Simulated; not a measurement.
# States across W/AlN/NbN

The density of states of W/AlN/NbN, layer by layer along the current (PBE). Dotted lines bound the barrier, the dashed one is the Fermi level; the scale's end colour stands for higher values too. The parts are W bcc (001), AlN zinc blende (001) and NbN rock salt (001). To fit on one net, parts of the stack are strained in the plane by up to 1.0 %. Spin–orbit coupling is left out. The stack stands between vacuum, so its outermost layers are free surfaces.

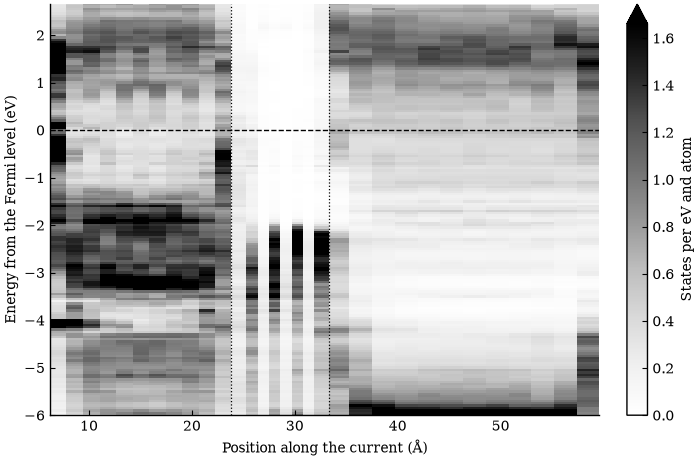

Within 0.15 eV of the Fermi level the layers inside the left electrode have 0.31 to 0.45 states per eV and atom and those inside the right one about 0.53; the barrier's first layer has 0.23 (Al), its last one 0.14 (N), and those between them 0.022 to 0.17 (N) and 0.0061 to 0.034 (Al). States of a metal reach a little way into an insulator beside it; here few of them are left in the middle. Only some of the empty bands were computed, so the map stops below the last of them and may lack states near its top.

The run (SCF, transmission and DOS, PBE, Nb12Al4W11N16, 43 atoms, k-mesh 10×10×1, cutoff 420 eV) took 11 min on 4 threads of Intel Xeon Platinum 8259CL at 2.50GHz (Skylake/Cascade Lake), shared host.
